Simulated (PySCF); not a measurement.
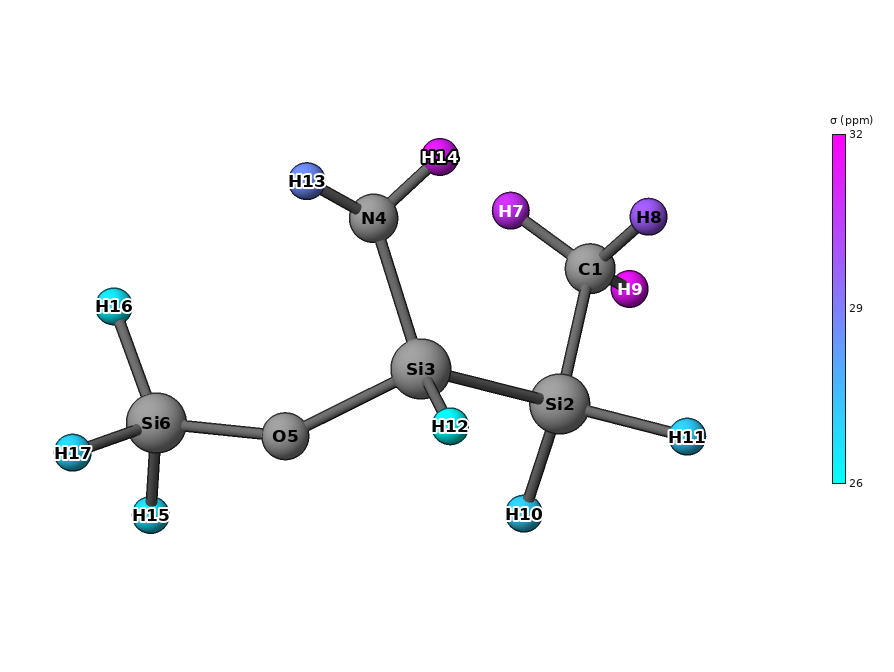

Atoms are coloured by their isotropic NMR shieldings (H only, the others grey). Geometry: a frame of a GFN2-xTB molecular-dynamics simulation, not a minimum. Level of theory: GIAO PBE0/pcSseg-1 NMR shielding, non-relativistic, gas phase (PySCF 2.14.0).

Which H atom is the most shielded (lowest chemical shift)?

Answer. H9 (31.55 ppm).

Which H atom is the least shielded (highest chemical shift)?

Answer. H12 (26.02 ppm).

How wide is the range of H shifts?

Answer. 5.53 ppm.

List the isotropic NMR shieldings of the H atoms.

```
atom  σ (ppm)
  H7    30.85
  H8    29.82
  H9    31.55
 H10    27.11
 H11    27.11
 H12    26.02
 H13    28.63
 H14    31.31
 H15    26.77
 H16    26.48
 H17    26.97
```

The PBE0/pcSseg-1 NMR shielding run behind this (17 atoms in its input) took 62 s (wall time) on one thread (processor not recorded).
